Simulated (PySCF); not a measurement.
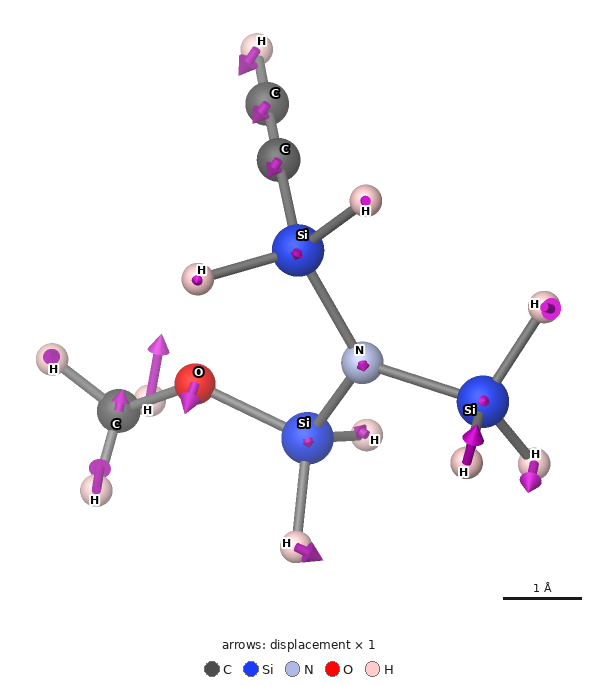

This is a relaxation of C3H11NOSi3. The starting structure is drawn; purple arrows show the displacements, at their true length. The two geometries are superimposed by the best rigid fit.

The picture is a ball-and-stick view, seen from a free direction.

The start comes from GFN2-xTB. Its atoms were then displaced at random by about 0.01 Å.

The calculation used PBE0-D3(BJ)/def2-SVP geometry optimisation, gas phase in PySCF. 

Describe the change and its energy.

Answer. The largest move after the best rigid fit is that of an H atom, 0.95 Å. By element the largest moves are H 0.95 Å, O 0.45 Å, C 0.34 Å, Si 0.14 Å, N 0.13 Å. Among the contacts that change: N–Si 1.689 → 1.742 Å, H–Si 1.447 → 1.494 Å, O–Si 1.617 → 1.662 Å, C–H 1.070 → 1.104 Å. Bond angles that change, for instance: Si–N–Si 118.3° → 122.2°, N–Si–H 109.8° → 113.7°, H–Si–H 112.8° → 109.0°. Among other motions, groups turn about O–Si by about 45°, N–Si by about 20°. The energy falls by 28.6 kJ/mol in 11 geometry steps. The run took 5.8 min on 1 thread of Arm Neoverse N1, with other jobs on the host.
